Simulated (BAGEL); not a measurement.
# CH3BF2O (SMILES OCB(F)F): HF/3-21G (density fitting with qzvpp-jkfit)

What is the energy change on altering one bond length of CH3BF2O at HF/3-21G (density fitting with qzvpp-jkfit)? 

The results are computed with BAGEL 1.2.2.

### 1 The structure to begin with

CH3BF2O: 8 atoms, total charge 0, spin state singlet. As SMILES, `OCB(F)F`. Geometry: relaxed at GFN2-xTB. This is one conformer, not always the lowest.

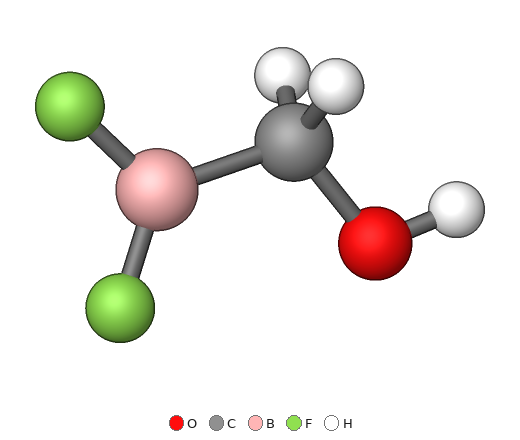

Viewed from a chosen angle; oxygen red, carbon grey, boron pink, fluorine green, hydrogen white.

### 2 A single-point energy at HF/3-21G (density fitting with qzvpp-jkfit)

Contents of calc.json:

```json
{ "bagel" : [

{
  "title" : "molecule",
  "basis" : "3-21g",
  "df_basis" : "qzvpp-jkfit",
  "angstrom" : true,
  "geometry" : [
    { "atom" : "O", "xyz" : [   -1.194280,   -0.826910,    0.363320 ] },
    { "atom" : "C", "xyz" : [   -0.272510,    0.244210,    0.281950 ] },
    { "atom" : "B", "xyz" : [    0.974390,   -0.093080,   -0.646240 ] },
    { "atom" : "F", "xyz" : [    1.926320,    0.802610,   -0.822780 ] },
    { "atom" : "F", "xyz" : [    1.159350,   -1.215560,   -1.289860 ] },
    { "atom" : "H", "xyz" : [   -1.925690,   -0.571930,    0.936870 ] },
    { "atom" : "H", "xyz" : [   -0.765780,    1.149030,   -0.107450 ] },
    { "atom" : "H", "xyz" : [    0.098190,    0.511620,    1.284190 ] }
  ]
},
{
  "title" : "hf"
},
{
  "title" : "print",
  "file" : "orbitals.molden",
  "orbitals" : true
}

]}
```

Started as:

```
$ BAGEL_NUM_THREADS=1 BAGEL calc.json > calc.out
```

Log:

```text
* using 1 threads per process

  ===============================================================
  ===============================================================

  *** Geometry ***

  { "atom" : "O", "xyz" : [     -2.256862,     -1.562633,      0.686575 ] },
  { "atom" : "C", "xyz" : [     -0.514969,      0.461490,      0.532808 ] },
  { "atom" : "B", "xyz" : [      1.841330,     -0.175896,     -1.221217 ] },
  { "atom" : "F", "xyz" : [      3.640217,      1.516713,     -1.554829 ] },
  { "atom" : "F", "xyz" : [      2.190854,     -2.297075,     -2.437482 ] },
  { "atom" : "H", "xyz" : [     -3.639027,     -1.080791,      1.770428 ] },
  { "atom" : "H", "xyz" : [     -1.447114,      2.171352,     -0.203051 ] },
  { "atom" : "H", "xyz" : [      0.185552,      0.966822,      2.426767 ] },

  Number of auxiliary basis functions:      435

  Since a DF basis is specified, we compute 2- and 3-index integrals:
    o Being stored without compression. Storage requirement is 0.009 GB

  Number of basis functions:       51
  Number of electrons      :       40

    * METHOD: MOLECULE                             0.13

  *** RHF ***

  === Nuclear Repulsion ===
   166.2669820064

      * DIIS with orbital gradients will be used.

  === RHF iteration (3-21g) ===
      0       -336.13686300          0.03139112           0.03
      1       -336.27722633          0.01742159           0.03
      2       -336.32442261          0.00150577           0.03
      3       -336.32517301          0.00031364           0.03
      4       -336.32520018          0.00007929           0.03
      5       -336.32520264          0.00002198           0.03
      6       -336.32520276          0.00000959           0.03
      7       -336.32520278          0.00000152           0.03
      8       -336.32520278          0.00000058           0.03
      9       -336.32520278          0.00000022           0.03
     10       -336.32520278          0.00000006           0.03
     11       -336.32520278          0.00000002           0.03
     12       -336.32520278          0.00000001           0.03
    * SCF iteration converged.

    * Permanent dipole moment:
           (    0.657692,    -0.827000,    -0.796743) a.u.

    * METHOD: HF                                   0.49

    * METHOD: PRINT                                0.00

  ===============================================================
```

Run time: 0.79 s. Hardware: 1 thread of Arm Neoverse V2, shared host.

### 3 The distorted shape

Contents of job.json:

```json
{ "bagel": [

{
  "title": "molecule",
  "basis": "3-21g",
  "df_basis": "qzvpp-jkfit",
  "angstrom": true,
  "geometry": [
    { "atom": "O", "xyz": [   -1.305485,   -0.907129,    0.062661 ] },
    { "atom": "C", "xyz": [   -0.383715,    0.163991,   -0.018709 ] },
    { "atom": "B", "xyz": [    0.863185,   -0.173299,   -0.946899 ] },
    { "atom": "F", "xyz": [    1.815115,    0.722391,   -1.123439 ] },
    { "atom": "F", "xyz": [    1.048145,   -1.295779,   -1.590519 ] },
    { "atom": "H", "xyz": [   -2.036895,   -0.652149,    0.636211 ] },
    { "atom": "H", "xyz": [   -0.876985,    1.068811,   -0.408109 ] },
    { "atom": "H", "xyz": [    0.098190,    0.511620,    1.284190 ] }
  ]
},
{
  "title": "hf"
},
{
  "title": "print",
  "file": "orbitals.molden",
  "orbitals": true
}

]}
```

Started as:

```
$ BAGEL_NUM_THREADS=1 BAGEL job.json > job.out
```

Log:

```text
* using 1 threads per process

  ===============================================================
  ===============================================================

  *** Geometry ***

  { "atom" : "O", "xyz" : [     -2.467009,     -1.714225,      0.118412 ] },
  { "atom" : "C", "xyz" : [     -0.725116,      0.309898,     -0.035355 ] },
  { "atom" : "B", "xyz" : [      1.631183,     -0.327488,     -1.789380 ] },
  { "atom" : "F", "xyz" : [      3.430070,      1.365121,     -2.122992 ] },
  { "atom" : "F", "xyz" : [      1.980707,     -2.448667,     -3.005645 ] },
  { "atom" : "H", "xyz" : [     -3.849174,     -1.232383,      1.202265 ] },
  { "atom" : "H", "xyz" : [     -1.657261,      2.019760,     -0.771214 ] },
  { "atom" : "H", "xyz" : [      0.185552,      0.966822,      2.426767 ] },

  Number of auxiliary basis functions:      435

  Since a DF basis is specified, we compute 2- and 3-index integrals:
    o Being stored without compression. Storage requirement is 0.009 GB

  Number of basis functions:       51
  Number of electrons      :       40

    * METHOD: MOLECULE                             0.13

  *** RHF ***

  === Nuclear Repulsion ===
   164.9963165537

      * DIIS with orbital gradients will be used.

  === RHF iteration (3-21g) ===
      0       -336.09439479          0.03152808           0.03
      1       -336.23531087          0.01788996           0.03
      2       -336.28520428          0.00160884           0.03
      3       -336.28611587          0.00037105           0.03
      4       -336.28615442          0.00010393           0.03
      5       -336.28615895          0.00002618           0.03
      6       -336.28615916          0.00001209           0.03
      7       -336.28615920          0.00000213           0.03
      8       -336.28615921          0.00000065           0.03
      9       -336.28615921          0.00000028           0.03
     10       -336.28615921          0.00000007           0.03
     11       -336.28615921          0.00000003           0.03
     12       -336.28615921          0.00000001           0.03
    * SCF iteration converged.

    * Permanent dipole moment:
           (    0.750294,    -0.776335,    -0.660525) a.u.

    * METHOD: HF                                   0.50

    * METHOD: PRINT                                0.00

  ===============================================================
```

Wall time 0.81 s (1 thread of Arm Neoverse V2, shared host).

### 4 What came out

Level: HF/3-21G (density fitting with qzvpp-jkfit).

| quantity | value |
| --- | --- |
| first shape: total energy | -336.32520 Eh |
| first shape: dipole moment | 3.36 D |
| first shape: HOMO energy | -12.24 eV |
| first shape: LUMO energy | 4.61 eV |
| first shape: HOMO–LUMO gap | 16.85 eV |
| distorted shape: total energy | -336.28616 Eh |
| distorted shape: dipole moment | 3.22 D |
| distorted shape: HOMO energy | -11.73 eV |
| distorted shape: LUMO energy | 3.97 eV |
| distorted shape: HOMO–LUMO gap | 15.70 eV |
| energy change with the C2–H8 bond stretched from 1.102 to 1.432 Å | 1.062 eV |

**Reading.** With the C2–H8 bond stretched from 1.102 to 1.432 Å the energy rises by 1.06 eV (25 kcal/mol). The first shape isn't relaxed at this level, so the change isn't measured from a minimum.
